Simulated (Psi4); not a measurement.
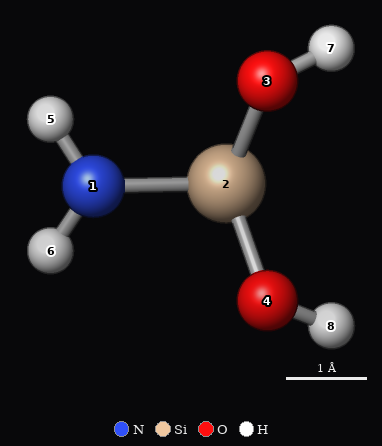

Figure 1. The structure (ball-and-stick view, seen at a tilt; atoms are numbered from 1 in the order of the input). Bond lengths as drawn: H–N 1.01 Å, H–O 0.96 Å, N–Si 1.70 Å and O–Si 1.65 Å.

## Run report: SiNH4O2, single-point calculation

- system: SiNH4O2, multiplicity 2, SMILES N[Si](O)O
- method: MP2/def2-SVP, UHF (Psi4 1.11)

The geometry comes from this level: PBE0-D4/def2-TZVP.

### Input file (calc.py)
```python
import psi4

psi4.set_memory(1600000000)
psi4.set_num_threads(1)
psi4.set_output_file('output.dat', False)

mol = psi4.geometry("""
0 2
N
Si 1 1.700022
O 2 1.650956 1 104.30002
O 2 1.651012 3 116.11081 1 -114.1127
H 1 1.006002 2 120.91757 3 42.5952
H 1 1.005943 5 112.91721 2 -154.61233
H 3 0.958271 2 115.73713 4 91.98808
H 4 0.958253 2 115.73861 3 -91.80463
symmetry c1
""")

psi4.set_options({
    'basis': 'def2-SVP',
    'reference': 'uhf',
    'num_frozen_docc': 8,
})

E, wfn = psi4.energy("mp2", molecule=mol, return_wfn=True)
print('E =', round(E, 9))
```

Run on 1 thread of Intel Xeon (Sapphire Rapids), 32 GiB of memory available, shared host.

Run as:
```bash
python calc.py
```

### Log
```
Psi4 1.11 release

    SCF Algorithm Type (re)set to DF.

   => Loading Basis Set <=

    Name: DEF2-SVP
    Role: ORBITAL
    Keyword: BASIS

         ---------------------------------------------------------
                                   SCF
                              UHF Reference
                        1 Threads,   1525 MiB Core
         ---------------------------------------------------------

  ==> Geometry <==

    Molecular point group: c1
    Full point group: C1

    Geometry (in Angstrom), charge = 0, multiplicity = 2:

       Center              X                  Y                   Z               Mass
    ------------   -----------------  -----------------  -----------------  -----------------
         N           -0.285141167221     0.157234912314    -1.537318311175    14.003074004430
         SI          -0.285141167221     0.157234912314     0.162703688825    27.976926534650
         O           -0.285141167221    -1.442567281203     0.570488749310    15.994914619570
         O            1.068017021203     1.010942347869     0.570118901750    15.994914619570
         H           -0.869270179319    -0.478107435215    -2.054206522171     1.007825032230
         H           -0.059039685245     0.990095449227    -2.054176865473     1.007825032230
         H           -0.664910069151    -1.654327922639     1.424430387425     1.007825032230
         H            1.045698220256     1.443068946879     1.425114390371     1.007825032230

  Running in c1 symmetry.

  Rotational constants: A =      0.24667  B =      0.21994  C =      0.12702 [cm^-1]
  Rotational constants: A =   7394.96196  B =   6593.71781  C =   3807.87024 [MHz]
  Nuclear repulsion =  176.842411409514597

  Charge       = 0
  Multiplicity = 2
  Electrons    = 41
  Nalpha       = 21
  Nbeta        = 20

  ==> Algorithm <==

  SCF Algorithm Type is DF.
  DIIS enabled.
  MOM disabled.
  Fractional occupation disabled.
  Guess Type is SAD.
  Energy threshold   = 1.00e-08
  Density threshold  = 1.00e-08
  Integral threshold = 1.00e-12

  ==> Primary Basis <==

  Basis Set: DEF2-SVP
    Blend: DEF2-SVP
    Number of shells: 38
    Number of basis functions: 80
    Number of Cartesian functions: 84
    Spherical Harmonics?: true
    Max angular momentum: 2

   => Loading Basis Set <=

    Name: (DEF2-SVP AUX)
    Role: JKFIT
    Keyword: DF_BASIS_SCF

  ==> Integral Setup <==

  DFHelper Memory: AOs need 0.023 GiB; user supplied 1.118 GiB.
  SCF_SUBTYPE=INCORE selected. In-core MEM_DF algorithm will be used.
  Using in-core AOs.

  ==> MemDFJK: Density-Fitted J/K Matrices <==

    J tasked:                   Yes
    K tasked:                   Yes
    wK tasked:                   No
    Memory [MiB]:              1144
    Algorithm:                 Core
    Schwarz Cutoff:           1E-12
    Mask sparsity (%):       0.6875
    Fitting Condition:        1E-10

   => Auxiliary Basis Set <=

  Basis Set: (DEF2-SVP AUX)
    Blend: DEF2-UNIVERSAL-JKFIT
    Number of shells: 137
    Number of basis functions: 431
    Number of Cartesian functions: 514
    Spherical Harmonics?: true
    Max angular momentum: 4

  Minimum eigenvalue in the overlap matrix is 2.0560375443E-02.
  Reciprocal condition number of the overlap matrix is 4.4348857112E-03.
    Using symmetric orthogonalization.

  ==> Pre-Iterations <==

  SCF Guess: Superposition of Atomic Densities via on-the-fly atomic UHF (no occupation information).

   -------------------------
    Irrep   Nso     Nmo
   -------------------------
     A         80      80
   -------------------------
    Total      80      80
   -------------------------

  ==> Iterations <==

                           Total Energy        Delta E     RMS |[F,P]|

   @DF-UHF iter SAD:  -494.25300017739221   -4.94253e+02   0.00000e+00
   @DF-UHF iter   1:  -495.05599332476407   -8.02993e-01   8.43339e-03 DIIS/ADIIS
   @DF-UHF iter   2:  -495.19826512240456   -1.42272e-01   4.98910e-03 DIIS/ADIIS
   @DF-UHF iter   3:  -495.25835086777045   -6.00857e-02   5.76294e-04 DIIS/ADIIS
   @DF-UHF iter   4:  -495.26003511499954   -1.68425e-03   1.55139e-04 DIIS/ADIIS
   @DF-UHF iter   5:  -495.26014904476528   -1.13930e-04   5.13615e-05 DIIS
   @DF-UHF iter   6:  -495.26016611599596   -1.70712e-05   1.78453e-05 DIIS
   @DF-UHF iter   7:  -495.26016924694954   -3.13095e-06   6.38325e-06 DIIS
   @DF-UHF iter   8:  -495.26016973143749   -4.84488e-07   2.24018e-06 DIIS
   @DF-UHF iter   9:  -495.26016978846400   -5.70265e-08   8.59902e-07 DIIS
   @DF-UHF iter  10:  -495.26016979703269   -8.56869e-09   2.89369e-07 DIIS
   @DF-UHF iter  11:  -495.26016979814801   -1.11532e-09   1.05596e-07 DIIS
   @DF-UHF iter  12:  -495.26016979830695   -1.58934e-10   3.96562e-08 DIIS
   @DF-UHF iter  13:  -495.26016979833196   -2.50111e-11   1.25249e-08 DIIS
   @DF-UHF iter  14:  -495.26016979833378   -1.81899e-12   4.15381e-09 DIIS
  Energy and wave function converged.

  ==> Post-Iterations <==

   @Spin Contamination Metric:   4.171226671E-03
   @S^2 Expected:                7.500000000E-01
   @S^2 Observed:                7.541712267E-01
   @S   Expected:                5.000000000E-01
   @S   Observed:                5.000000000E-01

    Orbital Energies [Eh]
    ---------------------

    Alpha Occupied:

       1A    -68.797605     2A    -20.546141     3A    -20.546106
       4A    -15.530153     5A     -6.159964     6A     -4.274624
       7A     -4.268831     8A     -4.268148     9A     -1.331232
      10A     -1.311412    11A     -1.118720    12A     -0.756697
      13A     -0.699680    14A     -0.639042    15A     -0.616618
      16A     -0.593015    17A     -0.557723    18A     -0.531957
      19A     -0.493400    20A     -0.437012    21A     -0.311226

    Alpha Virtual:

      22A      0.176796    23A      0.192352    24A      0.193110
      25A      0.262155    26A      0.268086    27A      0.273260
      28A      0.357878    29A      0.385473    30A      0.592121
      31A      0.598291    32A      0.633671    33A      0.681182
      34A      0.716803    35A      0.816009    36A      0.839060
      37A      0.891451    38A      0.921905    39A      1.005615
      40A      1.020850    41A      1.058701    42A      1.061828
      43A      1.128249    44A      1.188922    45A      1.212178
      46A      1.282790    47A      1.314466    48A      1.362915
      49A      1.364313    50A      1.418751    51A      1.499495
      52A      1.510253    53A      1.573490    54A      1.621683
      55A      1.723916    56A      1.752171    57A      1.901782
      58A      1.924265    59A      1.987884    60A      2.029889
      61A      2.189803    62A      2.484469    63A      2.490737
      64A      2.567682    65A      2.574811    66A      2.910762
      67A      2.944943    68A      3.016332    69A      3.122074
      70A      3.180204    71A      3.237509    72A      3.304868
      73A      3.345749    74A      3.352297    75A      3.475247
      76A      3.521465    77A      3.570619    78A      3.734719
      79A      4.101349    80A      4.117040

    Beta Occupied:

       1A    -68.792503     2A    -20.541540     3A    -20.541509
       4A    -15.525360     5A     -6.151567     6A     -4.266021
       7A     -4.265205     8A     -4.257723     9A     -1.317210
      10A     -1.297713    11A     -1.106083    12A     -0.746159
      13A     -0.695034    14A     -0.635627    15A     -0.590221
      16A     -0.571489    17A     -0.526685    18A     -0.520367
      19A     -0.490798    20A     -0.404409

    Beta Virtual:

      21A      0.086170    22A      0.195185    23A      0.204590
      24A      0.206383    25A      0.264145    26A      0.300169
      27A      0.302452    28A      0.361011    29A      0.437179
      30A      0.607902    31A      0.608940    32A      0.650442
      33A      0.709339    34A      0.748536    35A      0.838013
      36A      0.858695    37A      0.896489    38A      0.947488
      39A      1.012396    40A      1.026173    41A      1.066803
      42A      1.070055    43A      1.131680    44A      1.201782
      45A      1.217594    46A      1.291623    47A      1.317997
      48A      1.372218    49A      1.380551    50A      1.422197
      51A      1.509958    52A      1.513334    53A      1.577520
      54A      1.626761    55A      1.723946    56A      1.752865
      57A      1.905064    58A      1.926085    59A      1.990117
      60A      2.029709    61A      2.190539    62A      2.492578
      63A      2.492686    64A      2.569926    65A      2.577105
      66A      2.919559    67A      2.952508    68A      3.025595
      69A      3.128455    70A      3.188825    71A      3.246375
      72A      3.312244    73A      3.350422    74A      3.354862
      75A      3.481571    76A      3.526694    77A      3.577500
      78A      3.738073    79A      4.104939    80A      4.120512

    Final Occupation by Irrep:
              A
    DOCC [    20 ]
    SOCC [     1 ]
    NA   [    21 ]
    NB   [    20 ]

  @DF-UHF Final Energy:  -495.26016979833378

   => Energetics <=

    Nuclear Repulsion Energy =            176.8424114095145967
    One-Electron Energy =               -1037.1726350464596180
    Two-Electron Energy =                 365.0700538386112157
    Total Energy =                       -495.2601697983337772

  UHF NO Occupations:
  HONO-2 :   19  A 1.9995481
  HONO-1 :   20  A 1.9988547
  HONO-0 :   21  A 1.0000000
  LUNO+0 :   22  A 0.0011453
  LUNO+1 :   23  A 0.0004519
  LUNO+2 :   24  A 0.0003346
  LUNO+3 :   25  A 0.0000403

Computation Completed

Properties will be evaluated at   0.000000,   0.000000,   0.000000 [a0]

Properties computed using the SCF density matrix

 Multipole Moments:

 ------------------------------------------------------------------------------------
     Multipole            Electronic (a.u.)      Nuclear  (a.u.)        Total (a.u.)
 ------------------------------------------------------------------------------------

 L = 1.  Multiply by 2.5417464519 to convert [e a0] to [Debye]
 Dipole X            :         -0.2691249           -0.5149114           -0.7840363
 Dipole Y            :          0.1485279            0.2828216            0.4313495
 Dipole Z            :          1.7253069           -1.1666299            0.5586771
 Magnitude           :                                                    1.0549386

 ------------------------------------------------------------------------------------

	total time  =          1 seconds =       0.02 minutes

  //>>>>>>>>>>>>>>>>>>>>>>>>>>>>>>>>>>>//
  //               DFMP2               //
  //<<<<<<<<<<<<<<<<<<<<<<<<<<<<<<<<<<<//

   => Loading Basis Set <=

    Name: (DEF2-SVP AUX)
    Role: RIFIT
    Keyword: DF_BASIS_MP2

	 --------------------------------------------------------
	                          DF-MP2
	      2nd-Order Density-Fitted Moller-Plesset Theory
	              UMP2 Wavefunction,   1 Threads

	 --------------------------------------------------------

	 --------------------------------------------------------
	                 NBF =    80, NAUX =   262
	 --------------------------------------------------------
	   CLASS    FOCC     OCC    AOCC    AVIR     VIR    FVIR
	   ALPHA       8      21      13      59      59       0
	    BETA       8      20      12      60      60       0
	 --------------------------------------------------------

	-----------------------------------------------------------
	 ==================> DF-MP2 Energies <====================
	-----------------------------------------------------------
	 Reference Energy          =    -495.2601697983337772 [Eh]
	 Singles Energy            =      -0.0000000000000000 [Eh]
	 Same-Spin Energy          =      -0.1632402797955643 [Eh]
	 Opposite-Spin Energy      =      -0.4581731339095049 [Eh]
	 Correlation Energy        =      -0.6214134137050692 [Eh]
	 Total Energy              =    -495.8815832120388336 [Eh]
	-----------------------------------------------------------
	 ================> DF-SCS-MP2 Energies <==================
	-----------------------------------------------------------
	 SCS Same-Spin Scale       =       0.3333333333333333 [-]
	 SCS Opposite-Spin Scale   =       1.2000000000000000 [-]
	 SCS Same-Spin Energy      =      -0.0544134265985214 [Eh]
	 SCS Opposite-Spin Energy  =      -0.5498077606914058 [Eh]
	 SCS Correlation Energy    =      -0.6042211872899272 [Eh]
	 SCS Total Energy          =    -495.8643909856236860 [Eh]
	-----------------------------------------------------------

	total time  =          0 seconds =       0.00 minutes
```

### Standard output
```
E = -495.881583212
```

### Summary

```json
{"quantity": "outcome", "value": "converged"}
{"quantity": "total energy", "value": "−495.881583 hartree"}
{"quantity": "SCF energy", "value": "−495.260170 hartree"}
{"quantity": "MP2 energy", "value": "−495.881583 hartree"}
{"quantity": "correlation energy", "value": "−0.621413 hartree"}
{"quantity": "basis functions", "value": "80"}
{"quantity": "⟨S²⟩", "value": "0.754"}
{"quantity": "wall time", "value": "2.7 s"}
{"quantity": "peak memory", "value": "0.21 GiB"}
```
